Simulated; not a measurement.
**LiTi: from a guess to a relaxed structure**

Where does this trial cell of LiTi go when cell and atoms are let free?

Program: an electronic-structure code. Level of theory: DFT PBE, scalar-relativistic, plane waves, PAW. These are calculated values, not measurements.

### Step 1. The system as given

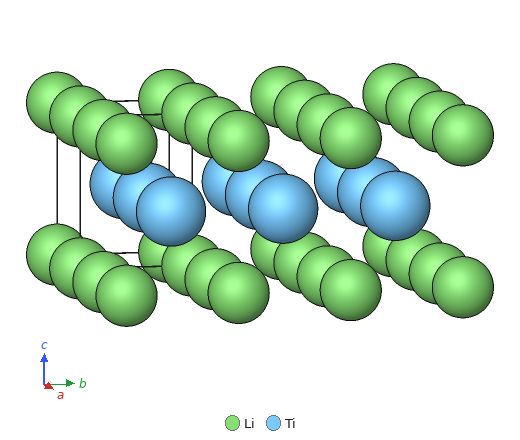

The starting structure, seen slightly off an axis (lithium green, titanium blue). 3×3×1 cells are drawn. Atoms on the faces are drawn again on the opposite ones.

As a file:

```
CELL_PARAMETERS angstrom
2.70323 0.00000 0.00000
0.00000 2.70323 0.00000
0.00000 0.00000 3.61466
ATOMIC_POSITIONS crystal
Li 0.00000 0.00000 0.00000
Ti 0.50000 0.50000 0.50000
```

Recipe of the guess: species swapped into a database cell of MnNi (P4/mmm, No. 123), with Li on the Mn sites and Ti on the Ni sites. Lengths come from tabulated atomic sizes and are only a guess.

### Step 2. The guess as it stands, on a coarse mesh

The input, input.yaml:

```yaml
crystal:
  lattice:
    - [2.70322964, 0.0, 0.0]
    - [0.0, 2.70322964, 0.0]
    - [0.0, 0.0, 3.61466354]
  atoms:
    - { symbol: Li, position: [0.0, 0.0, 0.0] }
    - { symbol: Ti, position: [0.5, 0.5, 0.5] }
basis:
  ecutwfc: 420
kpoints:
  mp_grid: { grid: [6, 6, 6] }
hamiltonian:
  xc: pbe
scf:
  occupations: { method: gaussian, width: 0.1 }
  lower_state_search: "off"
output:
  forces: true
  stress: true
  eigenvalues: true
```

Started as:

```sh
dft run input.yaml --threads 1 --pin off --max-ram 2560MiB --backend cpu --events-out ev --progress --plain --runs-dir out
```

Standard output, cut to the lines that bear on the results:

```text
Warning: RAYON_NUM_THREADS=1 ignored (pool sized by the plan → 1); use --threads N
[...]
Pseudopotentials: kind: paw
Pseudopotential: Li, paw, valence charge 3, recommended cutoff 420 eV (normal), Li.paw
Pseudopotential: Ti, paw, valence charge 12, recommended cutoff 420 eV (normal), Ti.paw
Functional definition: PBE
[...]
Crystal: 2 atoms, lattice volume = 26.414 Å³
Basis set: ecut = 420 eV, 521 PW (Γ), exchange–correlation on 40×40×50 points (8 copies of the dense FFT grid, shifted against one another)
Bands: 12, of which v1, the nominal top of the filled ones, is band 8 counted from 1 (7 counted from 0)
Symmetry: 16 space group operations
Space group: P4/mmm (ITA 123), of the structure as read, at distance tolerance 3.0e-5 Å
k-points: 40 of 216
[...]
SCF iter   1: F=—  HF=-2703.108992 eV  |F-HF|=—  |Δ(HF+E_count)|=         —  Δρ=5.56e-3  dr2=3.84e-3  ethr=1.77e-3  ⟨swp⟩=4.1  Hψ=2324  notcnv=0
[...]
SCF iter   6: F=-2703.108100 eV  HF=-2703.108100 eV  |F-HF|=4.05e-11  |Δ(HF+E_count)|=   3.99e-9  Δρ=9.02e-7  dr2=1.59e-10  ethr=1.20e-10  ⟨swp⟩=2.2  Hψ=1491  notcnv=0
[...]
SCF converged after 6 iterations
Free energy (F): -2703.108100 eV
[...]
E sigma→0 (E₀):  -2703.102295 eV
Entropy (-TS):   -0.011609 eV (-5.805 meV/atom)
Fermi energy:    10.116413 eV
[...]
--- Forces (eV/Å), atoms counted from 1 ---
  atom   1  Li    -0.00000000     0.00000000     0.00000000
  atom   2  Ti     0.00000000    -0.00000000    -0.00000000
[...]
--- Stress (GPa, compression-positive) ---
       14.295686      -0.000000       0.000000
       -0.000000      14.295686       0.000000
        0.000000       0.000000      18.072646
  P = ⅓ Tr σ = 15.5547 GPa (155.547 kbar)
--- Band table (eV; the first three rows and the last of 40) ---
  k-point 0: bands = ["-46.2793", "-34.4419", "-22.5765", "-22.1805", "-22.1805", "4.9644", "9.1453", "9.2331", "12.9986", "12.9986", "13.7118", "13.9045"]
[...]
```

It took 0.79 s on 1 thread of Arm Neoverse V2, shared host; peak memory 0.27 GiB.

The probe gives pressure 15.6 GPa, largest force 0.00 eV/Å, gap on this mesh none (metal). A cheap, loose relaxation comes first.

### Step 3. Coarse relaxation

Changes to input.yaml since step 2:

```diff
@@ -21 +21,6 @@
   eigenvalues: true
+relax:
+  adjacent_minimum: "off"
+  f_tol: 0.04
+  max_steps: 70
+  cell: { stress_tol: 0.4 }
```

Started as:

```sh
dft run input.yaml --threads 1 --pin off --max-ram 2560MiB --backend cpu --events-out ev --progress --plain --runs-dir out
```

Standard output:

```text
Warning: RAYON_NUM_THREADS=1 ignored (pool sized by the plan → 1); use --threads N
Engine: dft, aarch64-unknown-linux-gnu
[... 4 set-up lines as earlier in the session ...]
  parameter kappa = 0.804
  parameter beta = 0.06672455060314922
  exchange = pbe_x(kappa = kappa, mu = beta*pi^2/3)
  correlation = pbe_c(beta = beta)
Crystal: 2 atoms, lattice volume = 26.414 Å³
Basis set: ecut = 420 eV, 521 PW (Γ), exchange–correlation on 40×40×50 points (8 copies of the dense FFT grid, shifted against one another)
Bands: 12, of which v1, the nominal top of the filled ones, is band 8 counted from 1 (7 counted from 0)
[... 2 set-up lines as earlier in the session ...]
k-points: 40 of 216
Non-local potential: Li, projectors of the file, l = 0: 3, l = 1: 2, l = 2: 1
Non-local potential: Ti, projectors of the file, l = 0: 3, l = 1: 2, l = 2: 3, l = 3: 1
PAW form: soft (Blöchl's): semilocal exchange-correlation on the pseudo side does not see the compensation charge
PAW one-centre angular grid: Li, 110 points (default); XC on 64 Gauss nodes
PAW one-centre angular grid: Ti, 590 points (default); XC on 64 Gauss nodes
Initial density: superposition of atomic densities (neutral atoms: chi_scale 0, normalization atom), corrected by the library's trained network
Initial wavefunctions: pseudopotential atomic-orbital guess
Functional: x = pbe(κ = 0.804, μ = 0.2195149727645171), c = pbe(β = 0.06672455060314922)
SCF iter   1: F=—  HF=-2703.108992 eV  |F-HF|=—  |Δ(HF+E_count)|=         —  Δρ=5.56e-3  dr2=3.84e-3  ethr=1.77e-3  ⟨swp⟩=4.1  Hψ=2324  notcnv=0
preconditioner: auto → none  [metal: Δε(μ)=0.031 eV  Ē_g=3.935 eV  σ=0.100 eV  W_gap=0.17  n_scr=6 (ndim 8)  ℏωp=16.2 eV  f_vac=0.000  D(μ)=2.32/eV (n_scr^D=28)  sad-step TF]
SCF iter   2: F=—  HF=-2703.108183 eV  |F-HF|=—  |Δ(HF+E_count)|=   8.09e-4  Δρ=2.88e-3  dr2=1.13e-3  ethr=2.56e-5  ⟨swp⟩=1.0  Hψ=800  notcnv=0
SCF iter   3: F=—  HF=-2703.108115 eV  |F-HF|=—  |Δ(HF+E_count)|=   6.84e-5  Δρ=3.00e-4  dr2=1.63e-5  ethr=7.51e-6  ⟨swp⟩=1.0  Hψ=476  notcnv=0
SCF iter   4: F=—  HF=-2703.108100 eV  |F-HF|=—  |Δ(HF+E_count)|=   1.50e-5  Δρ=4.74e-5  dr2=3.72e-7  ethr=1.09e-7  ⟨swp⟩=2.4  Hψ=722  notcnv=0
iter 5 did not close the SCF: its close was put off for the readings that it lacked (scf_convergence_deferred on its scf_iter line)
SCF iter   5: F=-2703.108100 eV  HF=-2703.108100 eV  |F-HF|=1.06e-8  |Δ(HF+E_count)|=   8.74e-8  Δρ=6.12e-6  dr2=1.80e-8  ethr=2.48e-9  ⟨swp⟩=2.2  Hψ=629  notcnv=0
SCF iter   6: F=-2703.108100 eV  HF=-2703.108100 eV  |F-HF|=3.96e-11  |Δ(HF+E_count)|=   3.95e-9  Δρ=9.02e-7  dr2=1.59e-10  ethr=1.20e-10  ⟨swp⟩=2.2  Hψ=1490  notcnv=0
SCF 1 converged in 6 iterations: F = -2703.108100 eV  dr2 = 1.59e-10
relax step   1: F+E_penalty+E_count = -2703.10809972 eV  Δ(F+E_penalty+E_count) = +0.000e0 eV  max|allowed force component| = 5.695e-29 eV/Å  Δτ_max = 0.0000 Å  P = +15.555 GPa  Ω = 26.414 Å³  (6 SCF iters, dr2 threshold 1.00e-7 eV, accepted)
Crystal: 2 atoms, lattice volume = 29.472 Å³
Basis set: ecut = 420 eV, 585 PW (Γ), exchange–correlation on 40×40×50 points (8 copies of the dense FFT grid, shifted against one another)
Initial density: handed on by an earlier stage of this run
Initial wavefunctions: those handed on with the density
iter 1 solved again at ethr=6.06e-5 eV; its pass at ethr=3.10e-3 eV (dr2=9.09e-3 eV) is discarded
SCF iter   1: F=—  HF=-2703.316947 eV  |F-HF|=—  |Δ(HF+E_count)|=         —  Δρ=4.90e-3  dr2=9.41e-3  ethr=6.06e-5  ⟨swp⟩=1.0  Hψ=3185  notcnv=0
preconditioner: auto → none  [metal: Δε(μ)=0.009 eV  Ē_g=3.565 eV  σ=0.100 eV  W_gap=0.05  n_scr=6 (ndim 8)  ℏωp=15.3 eV  f_vac=0.000  D(μ)=2.83/eV (n_scr^D=36)]
SCF iter   2: F=—  HF=-2703.315064 eV  |F-HF|=—  |Δ(HF+E_count)|=   1.88e-3  Δρ=1.60e-3  dr2=9.13e-4  ethr=6.06e-5  ⟨swp⟩=1.6  Hψ=517  notcnv=0
SCF iter   3: F=—  HF=-2703.314858 eV  |F-HF|=—  |Δ(HF+E_count)|=   2.06e-4  Δρ=3.11e-4  dr2=1.96e-5  ethr=6.09e-6  ⟨swp⟩=2.3  Hψ=623  notcnv=0
SCF iter   4: F=—  HF=-2703.314749 eV  |F-HF|=—  |Δ(HF+E_count)|=   1.10e-4  Δρ=9.95e-5  dr2=2.40e-6  ethr=1.31e-7  ⟨swp⟩=2.3  Hψ=644  notcnv=0
iter 5 did not close the SCF: its close was put off for the readings that it lacked (scf_convergence_deferred on its scf_iter line)
SCF iter   5: F=-2703.314749 eV  HF=-2703.314749 eV  |F-HF|=2.47e-8  |Δ(HF+E_count)|=   4.01e-7  Δρ=1.46e-5  dr2=3.51e-8  ethr=1.60e-8  ⟨swp⟩=2.1  Hψ=691  notcnv=0
SCF iter   6: F=-2703.314749 eV  HF=-2703.314749 eV  |F-HF|=5.05e-10  |Δ(HF+E_count)|=   2.72e-8  Δρ=1.75e-6  dr2=4.78e-10  ethr=2.34e-10  ⟨swp⟩=2.4  Hψ=1601  notcnv=0
SCF 2 converged in 6 iterations: F = -2703.314749 eV  dr2 = 4.78e-10
relax step   2: F+E_penalty+E_count = -2703.31474906 eV  Δ(F+E_penalty+E_count) = -2.066e-1 eV  max|allowed force component| = 9.343e-30 eV/Å  Δτ_max = 0.0000 Å  P = +5.971 GPa  Ω = 29.472 Å³  energy of the carried Pulay correction = -2.042e-4 eV  (6 SCF iters, dr2 threshold 2.00e-7 eV, accepted)
Crystal: 2 atoms, lattice volume = 31.403 Å³
Basis set: ecut = 420 eV, 633 PW (Γ), exchange–correlation on 40×40×50 points (8 copies of the dense FFT grid, shifted against one another)
iter 1 solved again at ethr=6.49e-5 eV; its pass at ethr=3.10e-3 eV (dr2=9.74e-3 eV) is discarded
SCF iter   1: F=—  HF=-2703.388549 eV  |F-HF|=—  |Δ(HF+E_count)|=         —  Δρ=4.51e-3  dr2=1.01e-2  ethr=6.49e-5  ⟨swp⟩=1.1  Hψ=3190  notcnv=0
preconditioner: auto → none  [metal: Δε(μ)=0.019 eV  Ē_g=3.406 eV  σ=0.100 eV  W_gap=0.11  n_scr=6 (ndim 8)  ℏωp=14.8 eV  f_vac=0.000  D(μ)=3.08/eV (n_scr^D=36)]
SCF iter   2: F=—  HF=-2703.386782 eV  |F-HF|=—  |Δ(HF+E_count)|=   1.77e-3  Δρ=1.50e-3  dr2=8.26e-4  ethr=6.49e-5  ⟨swp⟩=1.4  Hψ=496  notcnv=0
SCF iter   3: F=—  HF=-2703.386630 eV  |F-HF|=—  |Δ(HF+E_count)|=   1.52e-4  Δρ=3.48e-4  dr2=2.91e-5  ethr=5.51e-6  ⟨swp⟩=2.0  Hψ=564  notcnv=0
SCF iter   4: F=—  HF=-2703.386494 eV  |F-HF|=—  |Δ(HF+E_count)|=   1.36e-4  Δρ=1.11e-4  dr2=2.24e-6  ethr=1.94e-7  ⟨swp⟩=2.1  Hψ=592  notcnv=0
iter 5 did not close the SCF: its close was put off for the readings that it lacked (scf_convergence_deferred on its scf_iter line)
SCF iter   5: F=-2703.386494 eV  HF=-2703.386494 eV  |F-HF|=5.04e-9  |Δ(HF+E_count)|=   3.43e-7  Δρ=7.26e-6  dr2=1.67e-8  ethr=1.50e-8  ⟨swp⟩=2.2  Hψ=671  notcnv=0
SCF iter   6: F=-2703.386494 eV  HF=-2703.386494 eV  |F-HF|=3.72e-10  |Δ(HF+E_count)|=   1.10e-9  Δρ=1.26e-6  dr2=5.30e-10  ethr=1.12e-10  ⟨swp⟩=2.0  Hψ=1527  notcnv=0
SCF 3 converged in 6 iterations: F = -2703.386494 eV  dr2 = 5.30e-10
relax step   3: F+E_penalty+E_count = -2703.38649403 eV  Δ(F+E_penalty+E_count) = -7.174e-2 eV  max|allowed force component| = 7.950e-31 eV/Å  Δτ_max = 0.0000 Å  P = +1.879 GPa  Ω = 31.403 Å³  energy of the carried Pulay correction = -3.188e-4 eV  (6 SCF iters, dr2 threshold 2.00e-7 eV, accepted)
[... from here on, the SCF cycles and remarks between the steps are left out ...]
relax step   4: F+E_penalty+E_count = -2703.43129783 eV  Δ(F+E_penalty+E_count) = -4.480e-2 eV  max|allowed force component| = 1.267e-29 eV/Å  Δτ_max = 0.0000 Å  P = -0.036 GPa  Ω = 32.453 Å³  energy of the carried Pulay correction = -3.745e-4 eV  (6 SCF iters, dr2 threshold 2.00e-7 eV, accepted)
relax step   5: F+E_penalty+E_count = -2703.47450066 eV  Δ(F+E_penalty+E_count) = -4.320e-2 eV  max|allowed force component| = 7.919e-31 eV/Å  Δτ_max = 0.0000 Å  P = +0.163 GPa  Ω = 32.316 Å³  energy of the carried Pulay correction = -3.591e-4 eV  (6 SCF iters, dr2 threshold 2.00e-7 eV, accepted)
relax step   6: F+E_penalty+E_count = -2703.49178619 eV  Δ(F+E_penalty+E_count) = -1.729e-2 eV  max|allowed force component| = 2.373e-30 eV/Å  Δτ_max = 0.0000 Å  P = +0.315 GPa  Ω = 32.163 Å³  energy of the carried Pulay correction = -3.421e-4 eV  (6 SCF iters, dr2 threshold 2.00e-7 eV, accepted)
relax step   7: F+E_penalty+E_count = -2703.52740341 eV  Δ(F+E_penalty+E_count) = -3.562e-2 eV  max|allowed force component| = 7.904e-31 eV/Å  Δτ_max = 0.0000 Å  P = +1.914 GPa  Ω = 32.163 Å³  stress off target by 4.27e0 GPa  SCF on the basis re-selected at this cell (its energy is not comparable with the rows above)  (6 SCF iters)
relax step   8: F+E_penalty+E_count = -2703.55204305 eV  Δ(F+E_penalty+E_count) = -2.464e-2 eV  max|allowed force component| = 6.360e-30 eV/Å  Δτ_max = 0.0000 Å  P = +0.362 GPa  Ω = 33.327 Å³  energy of the carried Pulay correction = -9.664e-5 eV  (6 SCF iters, dr2 threshold 2.00e-7 eV, accepted)
relax step   9: F+E_penalty+E_count = -2703.57304664 eV  Δ(F+E_penalty+E_count) = -2.100e-2 eV  max|allowed force component| = 7.896e-31 eV/Å  Δτ_max = 0.0000 Å  P = +0.260 GPa  Ω = 33.742 Å³  energy of the carried Pulay correction = -1.527e-4 eV  (6 SCF iters, dr2 threshold 2.00e-7 eV, accepted)
relax step  10: F+E_penalty+E_count = -2703.58268612 eV  Δ(F+E_penalty+E_count) = -9.639e-3 eV  max|allowed force component| = 6.311e-30 eV/Å  Δτ_max = 0.0000 Å  P = +0.161 GPa  Ω = 34.097 Å³  energy of the carried Pulay correction = -2.065e-4 eV  (6 SCF iters, dr2 threshold 2.00e-7 eV, accepted)
Basis set: ecut = 420 eV, 669 PW (Γ), exchange–correlation on 36×36×72 points (8 copies of the dense FFT grid, shifted against one another)
iter 1 solved again at ethr=2.29e-8 eV; its pass at ethr=3.10e-3 eV (dr2=3.44e-6 eV) is discarded
SCF iter   1: F=—  HF=-2703.583468 eV  |F-HF|=—  |Δ(HF+E_count)|=         —  Δρ=4.09e-4  dr2=2.43e-6  ethr=2.29e-8  ⟨swp⟩=2.6  Hψ=3577  notcnv=0
preconditioner: auto → none  [metal: Δε(μ)=0.044 eV  Ē_g=3.579 eV  σ=0.100 eV  W_gap=0.23  n_scr=2 (ndim 8)  ℏωp=14.2 eV  f_vac=0.000  D(μ)=2.94/eV (n_scr^D=38)]
SCF iter   2: F=—  HF=-2703.583631 eV  |F-HF|=—  |Δ(HF+E_count)|=   1.63e-4  Δρ=2.02e-4  dr2=5.39e-7  ethr=1.62e-8  ⟨swp⟩=2.6  Hψ=782  notcnv=0
SCF iter   3: F=—  HF=-2703.583685 eV  |F-HF|=—  |Δ(HF+E_count)|=   5.46e-5  Δρ=1.50e-5  dr2=2.63e-8  ethr=3.60e-9  ⟨swp⟩=2.0  Hψ=735  notcnv=0
SCF iter   4: F=—  HF=-2703.583685 eV  |F-HF|=—  |Δ(HF+E_count)|=   2.43e-7  Δρ=3.15e-6  dr2=1.86e-9  ethr=1.75e-10  ⟨swp⟩=2.2  Hψ=656  notcnv=0
SCF iter   5: F=—  HF=-2703.583685 eV  |F-HF|=—  |Δ(HF+E_count)|=   7.60e-9  Δρ=1.48e-6  dr2=1.81e-9  ethr=1.24e-11  ⟨swp⟩=2.9  Hψ=799  notcnv=0
SCF iter   6: F=-2703.583685 eV  HF=-2703.583685 eV  |F-HF|=1.46e-11  |Δ(HF+E_count)|=  2.79e-10  Δρ=1.79e-7  dr2=2.24e-11  ethr=8.53e-12  ⟨swp⟩=2.4  Hψ=1466  notcnv=0
SCF 11 converged in 6 iterations: F = -2703.583685 eV  dr2 = 2.24e-11
relax step  11: F+E_penalty+E_count = -2703.58368550 eV  Δ(F+E_penalty+E_count) = -9.994e-4 eV  max|allowed force component| = 2.206e-29 eV/Å  Δτ_max = 0.0000 Å  P = +0.231 GPa  Ω = 34.097 Å³  stress off target by 3.40e-1 GPa  SCF on the basis re-selected at this cell (its energy is not comparable with the rows above)  (6 SCF iters)
basis re-selected at this cell: Δ(F+E_penalty+E_count) = -9.994e-4 eV, ΔP = +0.070 GPa vs the last step (what re-selecting the basis moved, of the pressure what is left beyond the Pulay correction that the steps carried, after the strain that the cell walked since its last selection, with what the two solves' SCF thresholds leave and, on support functions, any second-order correction that the steps lacked; it is no measure of the basis error at this ecutwfc). The dense FFT grid was sized anew with the basis: this SCF ran on 18×18×36 points, the steps before it on 18×18×30, so part of this shift can come from that change (see relax.cell in the input reference). This SCF's stress stands 3.40e-1 GPa from its target on what of the cell is left free (relax.cell.stress_tol is 4.00e-1 GPa) and its largest allowed force component is 2.21e-29 eV/Å (relax.f_tol is 4.00e-2 eV/Å): within both
SCF converged after 6 iterations
Free energy (F): -2703.583685 eV
Harris-Foulkes:  -2703.583685 eV  (|F-HF|=1.46e-11)
Internal energy: -2703.568988 eV  (E = F + TS)
E sigma→0 (E₀):  -2703.576337 eV
Entropy (-TS):   -0.014697 eV (-7.349 meV/atom)
Fermi energy:    7.309378 eV
--- Per-component energies (eV) ---
  E_band       = -297.140642
  E_kinetic    = 294.658904
  E_local      = -1340.308185  (includes V_loc(G=0)·N_el)
  E_nonlocal   = -23.290419
  E_hartree    = 545.648861
  E_xc         = -107.346668
  E_vxc        = -134.635418  (∫ρ·V_xc dr)
  E_paw        = -1069.469362  (= ΣΔE_a)
  E_vpaw       = -184.863565  (= ΣTr[D̂ρ^β])
  E_aug_tail   = 0.000149  (compensation charges beyond the density's cutoff)
  E_ewald      = -1003.462269
  E_smearing   = -0.014697  (= −TS)
  E_closure    = -0.000000  (closes the sum)
  Σ components = -2703.583685   (vs F -2703.583685, Δ=0.00e0)
--- Forces (eV/Å), atoms counted from 1 ---
  atom   1  Li    -0.00000000    -0.00000000     0.00000000
  atom   2  Ti    -0.00000000     0.00000000     0.00000000
  max |Σ_I F_I| component: 4.42e-29 eV/Å
--- Stress (GPa, compression-positive) ---
        0.176798       0.000000      -0.000000
        0.000000       0.176798      -0.000000
       -0.000000      -0.000000       0.339829
  P = ⅓ Tr σ = 0.2311 GPa (2.311 kbar)
--- Band table (eV; the first three rows and the last of 40) ---
  k-point 0: bands = ["-49.3083", "-38.0934", "-25.6588", "-25.0326", "-25.0326", "2.4934", "6.0139", "6.3280", "7.1164", "10.2295", "10.2295", "11.3632"]
  k-point 1: bands = ["-49.3083", "-38.0934", "-25.6588", "-25.0326", "-25.0326", "2.6043", "5.7267", "6.3293", "7.1169", "10.2223", "10.2223", "11.3632"]
  k-point 2: bands = ["-49.3082", "-38.0935", "-25.6589", "-25.0326", "-25.0326", "2.8816", "5.1462", "6.3319", "7.1116", "10.2081", "10.2081", "11.3633"]
  k-point 39: bands = ["-49.0466", "-38.0276", "-25.7975", "-25.7975", "-25.4486", "5.1585", "7.3137", "7.3137", "9.7429", "12.4719", "13.6011", "13.6011"]
--- Relaxed structure (9 steps of the walk, 9 accepted, 2 SCFs on fresh bases) ---
  F+E_penalty+E_count = -2703.58368550 eV   max|allowed force component| = 2.206e-29 eV/Å   (the final SCF, on the basis selected at the relaxed cell)
  cell:  # Å, volume = 34.0972 Å³
    - [2.6149773555901534, -2.840744699463758e-34, 1.1363074049770545e-33]
    - [-9.833347036605317e-34, 2.6149773555901534, 3.933338814642127e-34]
    - [1.1395758644334468e-33, 5.259522237168765e-34, 4.986346314510226]
  atoms:
    - { symbol: Li, position: [1.5858041563123427e-34, 2.123624322081539e-34, 6.180131123082829e-35] }
    - { symbol: Ti, position: [0.49999999999999994, 0.49999999999999994, 0.5] }
```

Wall time 10 s (1 thread of Arm Neoverse V2, shared host); peak memory 0.3 GiB.

The steps of the relaxation:

```csv
step,E - E(step 1) (eV/cell),largest force component (eV/Å),pressure (GPa),volume (Å³)
1,0.0000,0.0000,15.55,26.41
2,-0.2066,0.0000,5.97,29.47
3,-0.2784,0.0000,1.88,31.40
4,-0.3232,0.0000,-0.04,32.45
5,-0.3664,0.0000,0.16,32.32
6,-0.3837,0.0000,0.32,32.16
7,-0.4193,0.0000,1.91,32.16
8,-0.4439,0.0000,0.36,33.33
9,-0.4649,0.0000,0.26,33.74
10,-0.4746,0.0000,0.16,34.10
11,-0.4756,0.0000,0.23,34.10
```

Step 1 is the start. Steps 7, 11 each repeat the geometry before them on a plane-wave basis chosen anew, so the energy can jump there without any move.

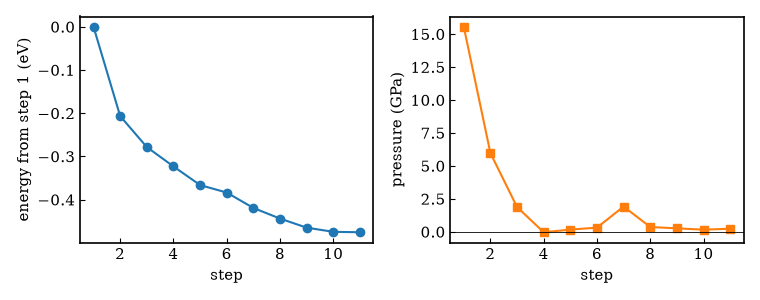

Energy and pressure along the relaxation.

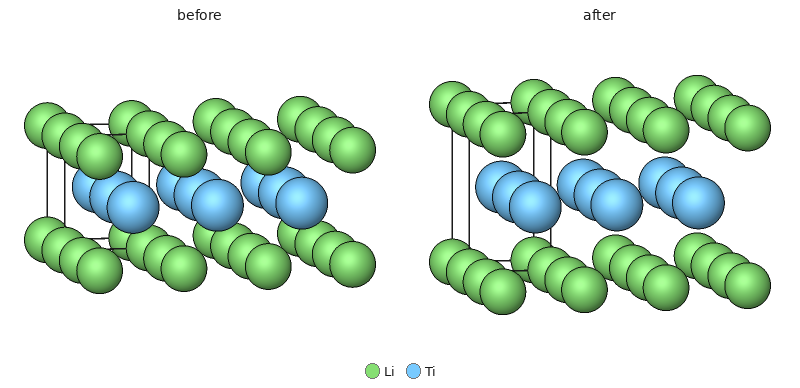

Before and after, at one scale.

|  | before | after | change |
| --- | --- | --- | --- |
| a (Å) | 2.703 | 2.615 | -3.3 % |
| b (Å) | 2.703 | 2.615 | -3.3 % |
| c (Å) | 3.615 | 4.986 | +37.9 % |
| volume (Å³/atom) | 13.21 | 17.05 | +29.1 % |
| shortest distance (Å) | 2.631 | 2.615 | -0.6 % |
| space group (0.01 Å) | P4/mmm | P4/mmm | same |

Forces and stress were held to the start's 16 operations: a distortion of lower symmetry was not tested.

(Continued in part 2 of 2.)
